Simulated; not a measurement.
BH5O: molecular dynamics (part 1 of 3)

- system: BH5O
- method: RKS PBE-D4/def2-SVPD

It belongs to a series of runs on one base structure; here: dynamics from the highest image of the converged band.

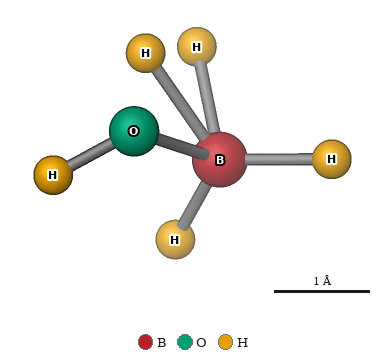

*The structure as given in the input (ball-and-stick view, seen at a tilt).*

## The input
```yaml
crystal:
  periodic: [false, false, false]
  atoms:
    - { symbol: B, position_ang: [0.000373, 0.226232, 0.115775] }
    - { symbol: O, position_ang: [0.033342, -0.142856, 1.671093] }
    - { symbol: H, position_ang: [-0.867313, -0.367708, 1.964344] }
    - { symbol: H, position_ang: [1.040339, -0.064039, -0.431307] }
    - { symbol: H, position_ang: [-1.068494, 0.004954, -0.413816] }
    - { symbol: H, position_ang: [0.050625, 1.558518, 0.313741] }
    - { symbol: H, position_ang: [0.022828, 1.065699, 1.23577] }
basis:
  gaussian: { orbitals: def2-SVPD }
hamiltonian:
  xc: pbe
  dispersion: d4
md:
  timestep: 0.5
  n_steps: 200
  ensemble: nve
  temperature: 300.0
  initial_velocities: maxwell_boltzmann
  seed: 9186
```

Run on 1 thread of Arm Neoverse V2, 24 GiB of memory available, shared host.

Launched with:
```bash
dft run input.yaml --threads 1 --pin off --max-ram 2048MiB --backend cpu --events-out ev --progress --plain --runs-dir out
```

## The program's output
```
Engine: dft, aarch64-unknown-linux-gnu
Functional definition: PBE
  parameter kappa = 0.804
  parameter beta = 0.06672455060314922
  exchange = pbe_x(kappa = kappa, mu = beta*pi^2/3)
  correlation = pbe_c(beta = beta)
664 factors; their error is unknown
mean field evaluation 1: about -2792.7586 eV, gradient 5.0e1 eV
mean field evaluation 2: about -2773.3713 eV, gradient 1.1e2 eV
mean field evaluation 4: about -2797.8089 eV, gradient 5.1e0 eV
mean field evaluation 8: about -2797.8810 eV, gradient 2.7e-2 eV
mean field evaluation 16: about -2797.8607 eV, gradient 4.3e-5 eV
mean field -2797.86071680 eV, -102.8194848842 hartree, gradient 4.3e-5 eV, S^2 0.000000; 0 other end points of the search recorded, 0 dependent functions left out
the calculation of the forces begins
reference -2797.86075325 eV, -102.8194862239 hartree; 9, 9 occupied and 74, 74 virtual orbitals, 664 factors
md step     0: t =     0.00 fs  T =   300.0 K  F+E_penalty+E_count = -2797.91600489 eV  E_kin = 0.193890 eV  conserved = -2797.72211489 eV  (24 SCF iters)
these checks for a lower state are left out or cut short: starts, cluster_reference, orbital_swaps, neighbouring_geometries, increment
664 factors; their error is unknown
mean field -2797.85454033 eV, -102.8192579031 hartree, gradient 1.4e-5 eV, S^2 0.000000; 0 other end points of the search recorded, 0 dependent functions left out
the calculation of the forces begins
reference -2797.85457689 eV, -102.8192592469 hartree; 9, 9 occupied and 74, 74 virtual orbitals, 664 factors
md step     1: t =     0.50 fs  T =   290.4 K  F+E_penalty+E_count = -2797.90971202 eV  E_kin = 0.187660 eV  conserved = -2797.72205158 eV  (29 SCF iters, 3 dispersion substeps)
[... from here on the SCF iterations and repeated set-up lines of each step are left out, up to the last step ...]
md step     2: t =     1.00 fs  T =   263.9 K  F+E_penalty+E_count = -2797.89231843 eV  E_kin = 0.170550 eV  conserved = -2797.72176890 eV  (29 SCF iters, 3 dispersion substeps)
md step     3: t =     1.50 fs  T =   227.5 K  F+E_penalty+E_count = -2797.86841457 eV  E_kin = 0.147049 eV  conserved = -2797.72136579 eV  (29 SCF iters, 3 dispersion substeps)
md step     4: t =     2.00 fs  T =   190.9 K  F+E_penalty+E_count = -2797.84440146 eV  E_kin = 0.123399 eV  conserved = -2797.72100209 eV  (29 SCF iters, 3 dispersion substeps)
md step     5: t =     2.50 fs  T =   162.8 K  F+E_penalty+E_count = -2797.82604049 eV  E_kin = 0.105232 eV  conserved = -2797.72080868 eV  (30 SCF iters, 3 dispersion substeps)
md step     6: t =     3.00 fs  T =   148.0 K  F+E_penalty+E_count = -2797.81646151 eV  E_kin = 0.095649 eV  conserved = -2797.72081249 eV  (28 SCF iters, 3 dispersion substeps)
md step     7: t =     3.50 fs  T =   146.6 K  F+E_penalty+E_count = -2797.81571976 eV  E_kin = 0.094777 eV  conserved = -2797.72094258 eV  (29 SCF iters, 3 dispersion substeps)
md step     8: t =     4.00 fs  T =   155.9 K  F+E_penalty+E_count = -2797.82183151 eV  E_kin = 0.100731 eV  conserved = -2797.72110061 eV  (28 SCF iters, 3 dispersion substeps)
md step     9: t =     4.50 fs  T =   171.8 K  F+E_penalty+E_count = -2797.83228199 eV  E_kin = 0.111061 eV  conserved = -2797.72122135 eV  (30 SCF iters, 3 dispersion substeps)
md step    10: t =     5.00 fs  T =   191.5 K  F+E_penalty+E_count = -2797.84507322 eV  E_kin = 0.123785 eV  conserved = -2797.72128780 eV  (29 SCF iters, 3 dispersion substeps)
md step    11: t =     5.50 fs  T =   213.1 K  F+E_penalty+E_count = -2797.85904531 eV  E_kin = 0.137733 eV  conserved = -2797.72131221 eV  (29 SCF iters, 3 dispersion substeps)
md step    12: t =     6.00 fs  T =   235.8 K  F+E_penalty+E_count = -2797.87371940 eV  E_kin = 0.152405 eV  conserved = -2797.72131472 eV  (28 SCF iters, 3 dispersion substeps)
md step    13: t =     6.50 fs  T =   259.4 K  F+E_penalty+E_count = -2797.88899082 eV  E_kin = 0.167678 eV  conserved = -2797.72131276 eV  (29 SCF iters, 3 dispersion substeps)
md step    14: t =     7.00 fs  T =   284.0 K  F+E_penalty+E_count = -2797.90485840 eV  E_kin = 0.183540 eV  conserved = -2797.72131831 eV  (29 SCF iters, 3 dispersion substeps)
md step    15: t =     7.50 fs  T =   309.3 K  F+E_penalty+E_count = -2797.92124780 eV  E_kin = 0.199910 eV  conserved = -2797.72133823 eV  (28 SCF iters, 3 dispersion substeps)
md step    16: t =     8.00 fs  T =   335.1 K  F+E_penalty+E_count = -2797.93794152 eV  E_kin = 0.216570 eV  conserved = -2797.72137193 eV  (27 SCF iters, 3 dispersion substeps)
md step    17: t =     8.50 fs  T =   360.9 K  F+E_penalty+E_count = -2797.95464484 eV  E_kin = 0.233236 eV  conserved = -2797.72140879 eV  (30 SCF iters, 3 dispersion substeps)
md step    18: t =     9.00 fs  T =   386.5 K  F+E_penalty+E_count = -2797.97121103 eV  E_kin = 0.249781 eV  conserved = -2797.72142960 eV  (28 SCF iters, 3 dispersion substeps)
md step    19: t =     9.50 fs  T =   412.4 K  F+E_penalty+E_count = -2797.98797932 eV  E_kin = 0.266563 eV  conserved = -2797.72141632 eV  (28 SCF iters, 3 dispersion substeps)
md step    20: t =    10.00 fs  T =   440.5 K  F+E_penalty+E_count = -2798.00605682 eV  E_kin = 0.284693 eV  conserved = -2797.72136419 eV  (28 SCF iters, 3 dispersion substeps)
md step    21: t =    10.50 fs  T =   473.4 K  F+E_penalty+E_count = -2798.02726489 eV  E_kin = 0.305979 eV  conserved = -2797.72128590 eV  (27 SCF iters, 3 dispersion substeps)
md step    22: t =    11.00 fs  T =   514.4 K  F+E_penalty+E_count = -2798.05362922 eV  E_kin = 0.332435 eV  conserved = -2797.72119421 eV  (28 SCF iters, 3 dispersion substeps)
md step    23: t =    11.50 fs  T =   566.3 K  F+E_penalty+E_count = -2798.08714140 eV  E_kin = 0.366031 eV  conserved = -2797.72110993 eV  (27 SCF iters, 3 dispersion substeps)
md step    24: t =    12.00 fs  T =   631.8 K  F+E_penalty+E_count = -2798.12943136 eV  E_kin = 0.408324 eV  conserved = -2797.72110739 eV  (27 SCF iters, 3 dispersion substeps)
md step    25: t =    12.50 fs  T =   710.3 K  F+E_penalty+E_count = -2798.18040662 eV  E_kin = 0.459099 eV  conserved = -2797.72130751 eV  (27 SCF iters, 3 dispersion substeps)
md step    26: t =    13.00 fs  T =   796.6 K  F+E_penalty+E_count = -2798.23660804 eV  E_kin = 0.514844 eV  conserved = -2797.72176446 eV  (28 SCF iters, 3 dispersion substeps)
md step    27: t =    13.50 fs  T =   879.6 K  F+E_penalty+E_count = -2798.29081857 eV  E_kin = 0.568479 eV  conserved = -2797.72233957 eV  (28 SCF iters, 3 dispersion substeps)
md step    28: t =    14.00 fs  T =   946.3 K  F+E_penalty+E_count = -2798.33436993 eV  E_kin = 0.611611 eV  conserved = -2797.72275939 eV  (28 SCF iters, 3 dispersion substeps)
md step    29: t =    14.50 fs  T =   987.8 K  F+E_penalty+E_count = -2798.36120866 eV  E_kin = 0.638385 eV  conserved = -2797.72282331 eV  (28 SCF iters, 3 dispersion substeps)
md step    30: t =    15.00 fs  T =  1003.1 K  F+E_penalty+E_count = -2798.37082245 eV  E_kin = 0.648286 eV  conserved = -2797.72253595 eV  (28 SCF iters, 3 dispersion substeps)
md step    31: t =    15.50 fs  T =   999.7 K  F+E_penalty+E_count = -2798.36815594 eV  E_kin = 0.646091 eV  conserved = -2797.72206478 eV  (28 SCF iters, 3 dispersion substeps)
md step    32: t =    16.00 fs  T =   989.5 K  F+E_penalty+E_count = -2798.36109388 eV  E_kin = 0.639485 eV  conserved = -2797.72160869 eV  (28 SCF iters, 3 dispersion substeps)
md step    33: t =    16.50 fs  T =   984.2 K  F+E_penalty+E_count = -2798.35739406 eV  E_kin = 0.636095 eV  conserved = -2797.72129883 eV  (28 SCF iters, 3 dispersion substeps)
md step    34: t =    17.00 fs  T =   992.4 K  F+E_penalty+E_count = -2798.36254291 eV  E_kin = 0.641361 eV  conserved = -2797.72118159 eV  (27 SCF iters, 3 dispersion substeps)
md step    35: t =    17.50 fs  T =  1017.5 K  F+E_penalty+E_count = -2798.37888011 eV  E_kin = 0.657632 eV  conserved = -2797.72124818 eV  (27 SCF iters, 3 dispersion substeps)
md step    36: t =    18.00 fs  T =  1058.6 K  F+E_penalty+E_count = -2798.40562898 eV  E_kin = 0.684164 eV  conserved = -2797.72146463 eV  (24 SCF iters, 3 dispersion substeps)
md step    37: t =    18.50 fs  T =  1110.3 K  F+E_penalty+E_count = -2798.43938068 eV  E_kin = 0.717592 eV  conserved = -2797.72178864 eV  (28 SCF iters, 3 dispersion substeps)
md step    38: t =    19.00 fs  T =  1164.5 K  F+E_penalty+E_count = -2798.47476001 eV  E_kin = 0.752591 eV  conserved = -2797.72216853 eV  (28 SCF iters, 3 dispersion substeps)
md step    39: t =    19.50 fs  T =  1211.1 K  F+E_penalty+E_count = -2798.50527961 eV  E_kin = 0.782757 eV  conserved = -2797.72252267 eV  (28 SCF iters, 3 dispersion substeps)
md step    40: t =    20.00 fs  T =  1240.8 K  F+E_penalty+E_count = -2798.52467533 eV  E_kin = 0.801958 eV  conserved = -2797.72271683 eV  (28 SCF iters, 3 dispersion substeps)
md step    41: t =    20.50 fs  T =  1247.7 K  F+E_penalty+E_count = -2798.52899960 eV  E_kin = 0.806402 eV  conserved = -2797.72259737 eV  (28 SCF iters, 3 dispersion substeps)
md step    42: t =    21.00 fs  T =  1232.8 K  F+E_penalty+E_count = -2798.51890650 eV  E_kin = 0.796778 eV  conserved = -2797.72212862 eV  (28 SCF iters, 3 dispersion substeps)
md step    43: t =    21.50 fs  T =  1204.7 K  F+E_penalty+E_count = -2798.50015240 eV  E_kin = 0.778615 eV  conserved = -2797.72153788 eV  (28 SCF iters, 3 dispersion substeps)
md step    44: t =    22.00 fs  T =  1174.7 K  F+E_penalty+E_count = -2798.48042978 eV  E_kin = 0.759211 eV  conserved = -2797.72121897 eV  (28 SCF iters, 3 dispersion substeps)
md step    45: t =    22.50 fs  T =  1149.0 K  F+E_penalty+E_count = -2798.46399757 eV  E_kin = 0.742624 eV  conserved = -2797.72137308 eV  (28 SCF iters, 3 dispersion substeps)
md step    46: t =    23.00 fs  T =  1125.1 K  F+E_penalty+E_count = -2798.44895144 eV  E_kin = 0.727152 eV  conserved = -2797.72179908 eV  (28 SCF iters, 3 dispersion substeps)
md step    47: t =    23.50 fs  T =  1095.1 K  F+E_penalty+E_count = -2798.42990795 eV  E_kin = 0.707790 eV  conserved = -2797.72211769 eV  (28 SCF iters, 3 dispersion substeps)
md step    48: t =    24.00 fs  T =  1053.8 K  F+E_penalty+E_count = -2798.40317347 eV  E_kin = 0.681053 eV  conserved = -2797.72212040 eV  (27 SCF iters, 3 dispersion substeps)
md step    49: t =    24.50 fs  T =  1002.3 K  F+E_penalty+E_count = -2798.36966858 eV  E_kin = 0.647810 eV  conserved = -2797.72185811 eV  (27 SCF iters, 3 dispersion substeps)
md step    50: t =    25.00 fs  T =   948.0 K  F+E_penalty+E_count = -2798.33420586 eV  E_kin = 0.612701 eV  conserved = -2797.72150516 eV  (27 SCF iters, 3 dispersion substeps)
md step    51: t =    25.50 fs  T =   900.0 K  F+E_penalty+E_count = -2798.30289624 eV  E_kin = 0.581681 eV  conserved = -2797.72121532 eV  (27 SCF iters, 3 dispersion substeps)
md step    52: t =    26.00 fs  T =   866.0 K  F+E_penalty+E_count = -2798.28076914 eV  E_kin = 0.559702 eV  conserved = -2797.72106684 eV  (28 SCF iters, 3 dispersion substeps)
md step    53: t =    26.50 fs  T =   850.1 K  F+E_penalty+E_count = -2798.27048673 eV  E_kin = 0.549410 eV  conserved = -2797.72107652 eV  (28 SCF iters, 3 dispersion substeps)
md step    54: t =    27.00 fs  T =   852.2 K  F+E_penalty+E_count = -2798.27201087 eV  E_kin = 0.550776 eV  conserved = -2797.72123474 eV  (24 SCF iters, 3 dispersion substeps)
md step    55: t =    27.50 fs  T =   868.3 K  F+E_penalty+E_count = -2798.28272662 eV  E_kin = 0.561196 eV  conserved = -2797.72153032 eV  (28 SCF iters, 3 dispersion substeps)
md step    56: t =    28.00 fs  T =   890.8 K  F+E_penalty+E_count = -2798.29766773 eV  E_kin = 0.575725 eV  conserved = -2797.72194292 eV  (28 SCF iters, 3 dispersion substeps)
md step    57: t =    28.50 fs  T =   909.1 K  F+E_penalty+E_count = -2798.30996707 eV  E_kin = 0.587571 eV  conserved = -2797.72239653 eV  (28 SCF iters, 3 dispersion substeps)
md step    58: t =    29.00 fs  T =   912.1 K  F+E_penalty+E_count = -2798.31221176 eV  E_kin = 0.589507 eV  conserved = -2797.72270457 eV  (28 SCF iters, 3 dispersion substeps)
md step    59: t =    29.50 fs  T =   892.4 K  F+E_penalty+E_count = -2798.29938818 eV  E_kin = 0.576779 eV  conserved = -2797.72260879 eV  (27 SCF iters, 3 dispersion substeps)
md step    60: t =    30.00 fs  T =   852.1 K  F+E_penalty+E_count = -2798.27267424 eV  E_kin = 0.550682 eV  conserved = -2797.72199190 eV  (27 SCF iters, 3 dispersion substeps)
md step    61: t =    30.50 fs  T =   804.3 K  F+E_penalty+E_count = -2798.24092624 eV  E_kin = 0.519791 eV  conserved = -2797.72113492 eV  (27 SCF iters, 3 dispersion substeps)
md step    62: t =    31.00 fs  T =   767.1 K  F+E_penalty+E_count = -2798.21641492 eV  E_kin = 0.495777 eV  conserved = -2797.72063750 eV  (27 SCF iters, 3 dispersion substeps)
md step    63: t =    31.50 fs  T =   751.0 K  F+E_penalty+E_count = -2798.20626419 eV  E_kin = 0.485383 eV  conserved = -2797.72088081 eV  (27 SCF iters, 3 dispersion substeps)
md step    64: t =    32.00 fs  T =   751.1 K  F+E_penalty+E_count = -2798.20706321 eV  E_kin = 0.485430 eV  conserved = -2797.72163308 eV  (27 SCF iters, 3 dispersion substeps)
md step    65: t =    32.50 fs  T =   751.5 K  F+E_penalty+E_count = -2798.20801999 eV  E_kin = 0.485697 eV  conserved = -2797.72232337 eV  (26 SCF iters, 3 dispersion substeps)
md step    66: t =    33.00 fs  T =   737.2 K  F+E_penalty+E_count = -2798.19905918 eV  E_kin = 0.476485 eV  conserved = -2797.72257456 eV  (26 SCF iters, 3 dispersion substeps)
md step    67: t =    33.50 fs  T =   702.6 K  F+E_penalty+E_count = -2798.17648713 eV  E_kin = 0.454110 eV  conserved = -2797.72237751 eV  (28 SCF iters, 3 dispersion substeps)
md step    68: t =    34.00 fs  T =   652.1 K  F+E_penalty+E_count = -2798.14340419 eV  E_kin = 0.421478 eV  conserved = -2797.72192591 eV  (28 SCF iters, 3 dispersion substeps)
md step    69: t =    34.50 fs  T =   596.5 K  F+E_penalty+E_count = -2798.10693305 eV  E_kin = 0.385507 eV  conserved = -2797.72142566 eV  (28 SCF iters, 3 dispersion substeps)
md step    70: t =    35.00 fs  T =   547.8 K  F+E_penalty+E_count = -2798.07503427 eV  E_kin = 0.354014 eV  conserved = -2797.72101991 eV  (28 SCF iters, 3 dispersion substeps)
md step    71: t =    35.50 fs  T =   515.8 K  F+E_penalty+E_count = -2798.05417540 eV  E_kin = 0.333384 eV  conserved = -2797.72079171 eV  (28 SCF iters, 3 dispersion substeps)
md step    72: t =    36.00 fs  T =   506.2 K  F+E_penalty+E_count = -2798.04793551 eV  E_kin = 0.327151 eV  conserved = -2797.72078428 eV  (25 SCF iters, 3 dispersion substeps)
md step    73: t =    36.50 fs  T =   518.8 K  F+E_penalty+E_count = -2798.05628775 eV  E_kin = 0.335278 eV  conserved = -2797.72101009 eV  (28 SCF iters, 3 dispersion substeps)
md step    74: t =    37.00 fs  T =   547.7 K  F+E_penalty+E_count = -2798.07543921 eV  E_kin = 0.354002 eV  conserved = -2797.72143737 eV  (28 SCF iters, 3 dispersion substeps)
md step    75: t =    37.50 fs  T =   582.5 K  F+E_penalty+E_count = -2798.09843488 eV  E_kin = 0.376480 eV  conserved = -2797.72195459 eV  (28 SCF iters, 3 dispersion substeps)
md step    76: t =    38.00 fs  T =   610.7 K  F+E_penalty+E_count = -2798.11702438 eV  E_kin = 0.394682 eV  conserved = -2797.72234214 eV  (28 SCF iters, 3 dispersion substeps)
md step    77: t =    38.50 fs  T =   623.2 K  F+E_penalty+E_count = -2798.12508880 eV  E_kin = 0.402759 eV  conserved = -2797.72232977 eV  (28 SCF iters, 3 dispersion substeps)
md step    78: t =    39.00 fs  T =   620.2 K  F+E_penalty+E_count = -2798.12260932 eV  E_kin = 0.400807 eV  conserved = -2797.72180231 eV  (28 SCF iters, 3 dispersion substeps)
md step    79: t =    39.50 fs  T =   612.9 K  F+E_penalty+E_count = -2798.11712305 eV  E_kin = 0.396087 eV  conserved = -2797.72103579 eV  (28 SCF iters, 3 dispersion substeps)
md step    80: t =    40.00 fs  T =   617.2 K  F+E_penalty+E_count = -2798.11953758 eV  E_kin = 0.398924 eV  conserved = -2797.72061337 eV  (28 SCF iters, 3 dispersion substeps)
md step    81: t =    40.50 fs  T =   642.0 K  F+E_penalty+E_count = -2798.13583899 eV  E_kin = 0.414933 eV  conserved = -2797.72090643 eV  (28 SCF iters, 3 dispersion substeps)
md step    82: t =    41.00 fs  T =   681.2 K  F+E_penalty+E_count = -2798.16193304 eV  E_kin = 0.440251 eV  conserved = -2797.72168252 eV  (28 SCF iters, 3 dispersion substeps)
md step    83: t =    41.50 fs  T =   718.7 K  F+E_penalty+E_count = -2798.18688025 eV  E_kin = 0.464509 eV  conserved = -2797.72237117 eV  (28 SCF iters, 3 dispersion substeps)
md step    84: t =    42.00 fs  T =   740.2 K  F+E_penalty+E_count = -2798.20096982 eV  E_kin = 0.478368 eV  conserved = -2797.72260162 eV  (28 SCF iters, 3 dispersion substeps)
md step    85: t =    42.50 fs  T =   740.9 K  F+E_penalty+E_count = -2798.20121899 eV  E_kin = 0.478838 eV  conserved = -2797.72238102 eV  (28 SCF iters, 3 dispersion substeps)
md step    86: t =    43.00 fs  T =   726.5 K  F+E_penalty+E_count = -2798.19148484 eV  E_kin = 0.469566 eV  conserved = -2797.72191887 eV  (28 SCF iters, 3 dispersion substeps)
md step    87: t =    43.50 fs  T =   708.6 K  F+E_penalty+E_count = -2798.17941368 eV  E_kin = 0.457985 eV  conserved = -2797.72142829 eV  (28 SCF iters, 3 dispersion substeps)
md step    88: t =    44.00 fs  T =   699.5 K  F+E_penalty+E_count = -2798.17311082 eV  E_kin = 0.452055 eV  conserved = -2797.72105537 eV  (28 SCF iters, 3 dispersion substeps)
md step    89: t =    44.50 fs  T =   708.4 K  F+E_penalty+E_count = -2798.17874032 eV  E_kin = 0.457852 eV  conserved = -2797.72088880 eV  (28 SCF iters, 3 dispersion substeps)
md step    90: t =    45.00 fs  T =   739.7 K  F+E_penalty+E_count = -2798.19903886 eV  E_kin = 0.478061 eV  conserved = -2797.72097791 eV  (25 SCF iters, 3 dispersion substeps)
md step    91: t =    45.50 fs  T =   790.9 K  F+E_penalty+E_count = -2798.23251902 eV  E_kin = 0.511189 eV  conserved = -2797.72132987 eV  (27 SCF iters, 3 dispersion substeps)
md step    92: t =    46.00 fs  T =   853.3 K  F+E_penalty+E_count = -2798.27340060 eV  E_kin = 0.551511 eV  conserved = -2797.72188935 eV  (28 SCF iters, 3 dispersion substeps)
md step    93: t =    46.50 fs  T =   913.0 K  F+E_penalty+E_count = -2798.31256478 eV  E_kin = 0.590052 eV  conserved = -2797.72251323 eV  (28 SCF iters, 3 dispersion substeps)
md step    94: t =    47.00 fs  T =   954.5 K  F+E_penalty+E_count = -2798.33988445 eV  E_kin = 0.616921 eV  conserved = -2797.72296357 eV  (28 SCF iters, 3 dispersion substeps)
md step    95: t =    47.50 fs  T =   967.0 K  F+E_penalty+E_count = -2798.34794518 eV  E_kin = 0.624977 eV  conserved = -2797.72296860 eV  (28 SCF iters, 3 dispersion substeps)
md step    96: t =    48.00 fs  T =   949.6 K  F+E_penalty+E_count = -2798.33610463 eV  E_kin = 0.613702 eV  conserved = -2797.72240213 eV  (28 SCF iters, 3 dispersion substeps)
md step    97: t =    48.50 fs  T =   914.0 K  F+E_penalty+E_count = -2798.31221691 eV  E_kin = 0.590718 eV  conserved = -2797.72149849 eV  (28 SCF iters, 3 dispersion substeps)
md step    98: t =    49.00 fs  T =   879.3 K  F+E_penalty+E_count = -2798.28909107 eV  E_kin = 0.568264 eV  conserved = -2797.72082693 eV  (28 SCF iters, 3 dispersion substeps)
md step    99: t =    49.50 fs  T =   859.5 K  F+E_penalty+E_count = -2798.27633024 eV  E_kin = 0.555473 eV  conserved = -2797.72085697 eV  (27 SCF iters, 3 dispersion substeps)
md step   100: t =    50.00 fs  T =   854.4 K  F+E_penalty+E_count = -2798.27371956 eV  E_kin = 0.552217 eV  conserved = -2797.72150220 eV  (28 SCF iters, 3 dispersion substeps)
md step   101: t =    50.50 fs  T =   851.2 K  F+E_penalty+E_count = -2798.27233849 eV  E_kin = 0.550109 eV  conserved = -2797.72222950 eV  (28 SCF iters, 3 dispersion substeps)
md step   102: t =    51.00 fs  T =   834.6 K  F+E_penalty+E_count = -2798.26197998 eV  E_kin = 0.539403 eV  conserved = -2797.72257692 eV  (28 SCF iters, 3 dispersion substeps)
md step   103: t =    51.50 fs  T =   797.5 K  F+E_penalty+E_count = -2798.23784678 eV  E_kin = 0.515398 eV  conserved = -2797.72244862 eV  (27 SCF iters, 3 dispersion substeps)
```

Run time: the PBE-D4/def2-SVPD dynamics run behind this (7 atoms in its input) needed 3.7 min of wall time on one thread of Arm Neoverse V2. The machine was shared, so the time is rough. The program was a development build.
